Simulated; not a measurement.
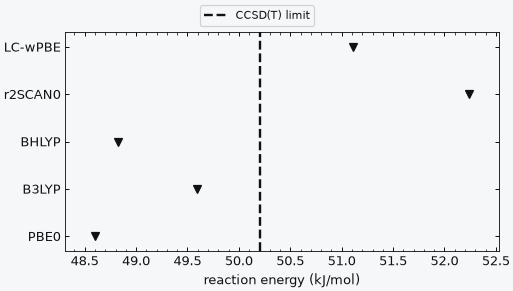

Electronic reaction energy of CH₆OSi₂ ([SiH3][SiH]1CO1) + AlSiNH₅Cl ([SiH3][NH][AlH][Cl]) → CH₄AlClOSi ([Cl][AlH][SiH]1CO1) + Si₂NH₇ ([SiH3]N[SiH3]) (SMILES in brackets) at several levels (functionals in def2-TZVPP unless a basis is named), isolated molecules at PBE0-D4 triple-zeta geometries, minima by their frequencies, no zero-point or thermal terms. The line is frozen-core CCSD(T) at the basis limit (MP2 extrapolated from triple and quadruple zeta, plus CCSD(T) less MP2 in a smaller set).

### Which level comes closest to the line (CCSD(T) limit), and which misses most?

Closest B3LYP (49.6 kJ/mol), against 50.2 kJ/mol; farthest r2SCAN0 (52.2 kJ/mol).

### What range do the values span, the line included?

From 48.6 kJ/mol (PBE0) to 52.2 kJ/mol (r2SCAN0).

Note: one conformer of each flexible molecule.
